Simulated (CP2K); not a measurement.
**C2H9BSi (BMe2(SiH3)) at GFN2-xTB**

What is the vertical ionisation energy of C2H9BSi (BMe2(SiH3)) at GFN2-xTB? 

Program for the calculation: CP2K 2026.2.

2 further runs of the same task are left out: 2 set aside as unsound or not needed.

## 1. The molecule

The species is C2H9BSi (13 atoms), meant as a singlet with charge 0. As SMILES, `CB(C)[SiH3]`. Geometry: relaxed at GFN2-xTB.

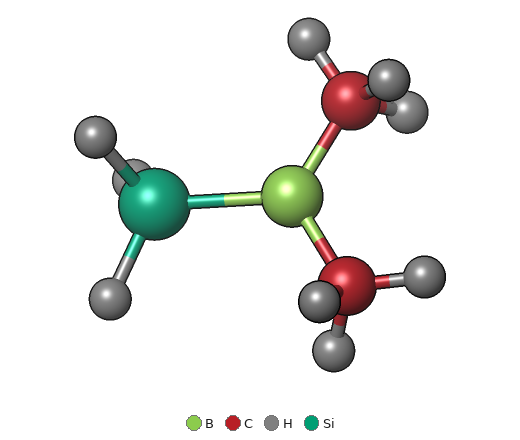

Viewed from a chosen angle; boron green, carbon red, hydrogen grey, silicon teal.

## 2. Energy and gradient at GFN2-xTB

molecule.inp reads:

```
&FORCE_EVAL
    METHOD Quickstep
    &DFT
        &QS
            METHOD XTB
            EPS_DEFAULT 1.0E-10
            &XTB
                GFN_TYPE TBLITE
                &TBLITE
                    METHOD GFN2
                &END TBLITE
                CHECK_ATOMIC_CHARGES F
            &END XTB
        &END QS
        &POISSON
            PERIODIC NONE
            POISSON_SOLVER ANALYTIC
        &END POISSON
        &SCF
            SCF_GUESS ATOMIC
            EPS_SCF 1.0E-07
            MAX_SCF 150
            ADDED_MOS 4
            &DIAGONALIZATION
                ALGORITHM STANDARD
            &END DIAGONALIZATION
            &MIXING
                METHOD DIRECT_P_MIXING
                ALPHA 0.4
            &END MIXING
            &SMEAR ON
                METHOD FERMI_DIRAC
                ELECTRONIC_TEMPERATURE [K] 300
            &END SMEAR
        &END SCF
        &PRINT
            &MOMENTS
                PERIODIC F
                REFERENCE COM
                MAX_MOMENT 1
            &END MOMENTS
            &MO ON
                ENERGIES T
                OCCUPATION_NUMBERS T
                NDIGITS 6
                &EACH
                    QS_SCF 0
                &END EACH
                ADD_LAST NUMERIC
            &END MO
            &HIRSHFELD OFF
            &END HIRSHFELD
        &END PRINT
    &END DFT
    &SUBSYS
        &CELL
            ABC 13.9 14.9 12.3
            PERIODIC NONE
        &END CELL
        &COORD
            B      6.895915     7.896580     6.083570
            C      8.472435     7.939490     6.062600
            H      8.902295     8.930740     5.924560
            H      8.888715     7.284220     5.297550
            H      8.855165     7.551790     7.009070
            C      6.124485     9.271740     6.097120
            H      6.326235     9.817960     5.173790
            H      6.487505     9.918710     6.897310
            H      5.044035     9.195280     6.198440
            Si     5.937515     6.177490     6.107590
            H      5.115275     5.997080     7.316480
            H      6.794125     4.981290     6.050010
            H      4.997705     6.024650     4.983520
        &END COORD
    &END SUBSYS
    &PRINT
        &FORCES ON
        &END FORCES
    &END PRINT
&END FORCE_EVAL

&GLOBAL
    PROJECT_NAME molecule
    RUN_TYPE ENERGY_FORCE
    PRINT_LEVEL MEDIUM
&END GLOBAL
```

Started as:

```console
$ OMP_NUM_THREADS=1 cp2k.psmp -i molecule.inp -o molecule.out
```

The log of the run:

```text
CP2K| version string:                                       CP2K version 2026.2
[...]
 GLOBAL| Method name                                                        CP2K
[...]
 GLOBAL| Run type                                                   ENERGY_FORCE
[...]
                             - Atoms:                                         13
[...]
                             - Spherical basis functions:                     30
[...]
 Number of electrons:                                                         24
[...]
  *** SCF run converged in    15 steps ***
[...]
  Fermi energy:                                                -0.28657930692502
[...]
 TB_DIPOLE| Moment [Debye]          0.43850946       0.67977576       0.00530769
 TB_DIPOLE| Derivative [a.u.]       0.00000000       0.00000000       0.00000000
[...]
 ENERGY| Total FORCE_EVAL ( QS ) energy [hartree]            -11.800121482423167
 FORCES| Atomic forces [hartree/bohr]
 FORCES|   Atom     x               y               z               |f|
 FORCES|      1  1.52815343E-04 -5.92773349E-05 -1.25566544E-04   2.06478300E-04
 FORCES|      2 -1.06635913E-04  1.18412048E-04  3.16822977E-04   3.54639860E-04
 FORCES|      3  3.08551281E-05 -6.69658570E-05  1.31855973E-06   7.37441763E-05
 FORCES|      4  1.69569687E-05 -7.50658429E-05 -1.52451941E-04   1.70774746E-04
 FORCES|      5 -6.69609405E-06 -2.33386028E-05 -6.54852941E-05   6.98416194E-05
 FORCES|      6  2.44543500E-04  1.16086564E-04  2.06770761E-04   3.40634351E-04
 FORCES|      7 -8.09226827E-05 -6.03310351E-05 -5.65305658E-05   1.15689322E-04
 FORCES|      8 -3.81508647E-05 -2.64702316E-05 -1.25896581E-04   1.34186850E-04
 FORCES|      9 -2.34176346E-04 -2.07074397E-05  1.56017891E-05   2.35607247E-04
 FORCES|     10  2.07750096E-05  1.07124311E-04 -7.85617427E-05   1.34458791E-04
 FORCES|     11 -2.66981079E-05 -9.35804526E-06  2.13923992E-05   3.54682494E-05
 FORCES|     12 -1.09204097E-05  1.60523981E-05  5.91925186E-07   1.94238309E-05
 FORCES|     13  3.82544688E-05 -1.61609320E-05  4.19942573E-05   5.90601198E-05
[...]
```

Run time: 1.2 s. Hardware: 1 thread of Intel Xeon Platinum 8259CL at 2.50GHz (Skylake/Cascade Lake), shared host; peak memory 0.19 GiB.

## 3. The doublet cation at the same level

run.inp reads:

```
&global
    project run
    run_type ENERGY_FORCE
    print_level MEDIUM
&end global

&force_eval
    method Quickstep
    &dft
        charge 1
        multiplicity 2
        unrestricted_kohn_sham T
        &qs
            method XTB
            eps_default 1.0E-10
            &xtb
                gfn_type TBLITE
                &tblite
                    method GFN2
                &end tblite
                check_atomic_charges F
            &end xtb
        &end qs
        &poisson
            periodic NONE
            poisson_solver ANALYTIC
        &end poisson
        &scf
            scf_guess ATOMIC
            eps_scf 1.0E-07
            max_scf 150
            added_mos 4
            &diagonalization
                algorithm STANDARD
            &end diagonalization
            &mixing
                method DIRECT_P_MIXING
                alpha 0.4
            &end mixing
            &smear ON
                method FERMI_DIRAC
                electronic_temperature [K] 300
            &end smear
        &end scf
        &print
            &moments
                periodic F
                reference COM
                max_moment 1
            &end moments
            &mo ON
                energies T
                occupation_numbers T
                ndigits 6
                &each
                    qs_scf 0
                &end each
                add_last NUMERIC
            &end mo
            &hirshfeld OFF
            &end hirshfeld
        &end print
    &end dft
    &subsys
        &cell
            abc 13.9 14.9 12.3
            periodic NONE
        &end cell
        &coord
            B      6.895915     7.896580     6.083570
            C      8.472435     7.939490     6.062600
            H      8.902295     8.930740     5.924560
            H      8.888715     7.284220     5.297550
            H      8.855165     7.551790     7.009070
            C      6.124485     9.271740     6.097120
            H      6.326235     9.817960     5.173790
            H      6.487505     9.918710     6.897310
            H      5.044035     9.195280     6.198440
            Si     5.937515     6.177490     6.107590
            H      5.115275     5.997080     7.316480
            H      6.794125     4.981290     6.050010
            H      4.997705     6.024650     4.983520
        &end coord
    &end subsys
    &print
        &forces ON
        &end forces
    &end print
&end force_eval
```

Started as:

```console
$ OMP_NUM_THREADS=1 cp2k.psmp -i run.inp > run.out 2>&1
```

The log of the run:

```text
CP2K| version string:                                       CP2K version 2026.2
[...]
 GLOBAL| Method name                                                        CP2K
[...]
 GLOBAL| Run type                                                   ENERGY_FORCE
[...]
                             - Atoms:                                         13
[...]
                             - Spherical basis functions:                     30
[...]
 Number of electrons:                                                         12
[...]
  *** SCF run converged in    20 steps ***
[...]
  Fermi energy:                                                -0.57490471562004
[...]
 TB_DIPOLE| Moment [Debye]          0.03290102       0.00894765       0.02786804
 TB_DIPOLE| Derivative [a.u.]       0.00000000       0.00000000       0.00000000
[...]
 ENERGY| Total FORCE_EVAL ( QS ) energy [hartree]            -11.332680969100380
 FORCES| Atomic forces [hartree/bohr]
 FORCES|   Atom     x               y               z               |f|
 FORCES|      1  2.76268409E-02  4.98698356E-02 -6.74888763E-04   5.70148956E-02
 FORCES|      2 -1.59184208E-02 -1.62683697E-02  8.11534124E-04   2.27753059E-02
 FORCES|      3 -3.85454169E-03  4.59520412E-04 -5.31856275E-04   3.91810181E-03
 FORCES|      4  3.18824617E-03 -3.52664653E-04 -3.05273042E-04   3.22218523E-03
 FORCES|      5  2.36883657E-03 -6.52103698E-04  5.01078286E-04   2.50752974E-03
 FORCES|      6 -5.13554405E-03 -1.99703432E-02  9.20824824E-05   2.06203031E-02
 FORCES|      7 -1.76248044E-04 -1.62221880E-03 -1.60655096E-03   2.28990463E-03
 FORCES|      8  4.22395982E-04 -2.21306594E-03  1.61057751E-03   2.76948356E-03
 FORCES|      9 -1.76923302E-03  3.56557686E-03 -1.74591083E-05   3.98043071E-03
 FORCES|     10 -1.94369708E-02 -3.50209267E-02  3.88612203E-04   4.00551140E-02
 FORCES|     11  2.80965693E-03  8.48634416E-03  3.51632003E-03   9.60607702E-03
 FORCES|     12  7.37491674E-03  5.16410088E-03 -2.72797537E-04   9.00731665E-03
 FORCES|     13  2.50006507E-03  8.55431482E-03 -3.51137895E-03   9.57895660E-03
[...]
```

Wall time 1.3 s (1 thread of Intel Xeon Platinum 8259CL at 2.50GHz (Skylake/Cascade Lake), shared host); peak memory 0.19 GiB.

## 4. What came out

At GFN2-xTB:

| quantity | value |
| --- | --- |
| singlet C2H9BSi: total energy | -11.80012 Eh |
| singlet C2H9BSi: dipole moment (from atomic charges alone) | 0.81 D |
| singlet C2H9BSi: HOMO energy | -9.90 eV |
| singlet C2H9BSi: LUMO energy | -6.90 eV |
| singlet C2H9BSi: HOMO–LUMO gap | 3.00 eV |
| singlet C2H9BSi: largest force on an atom | 0.018 eV/Å |
| doublet cation: total energy | -11.33268 Eh |
| doublet cation: HOMO energy (highest over α and β) | -15.77 eV |
| doublet cation: LUMO energy (lowest over α and β) | -15.52 eV |
| doublet cation: largest force on an atom | 2.932 eV/Å |
| vertical ionisation energy (to the doublet cation) | 12.720 eV |

**Reading.** Removing an electron at fixed nuclei costs 12.72 eV (1227 kJ/mol). No empirical shift is applied, and without it xTB methods put this difference several eV too high. The dipole (singlet C2H9BSi) comes from point charges on the atoms alone, without atomic dipoles, so it is partial.
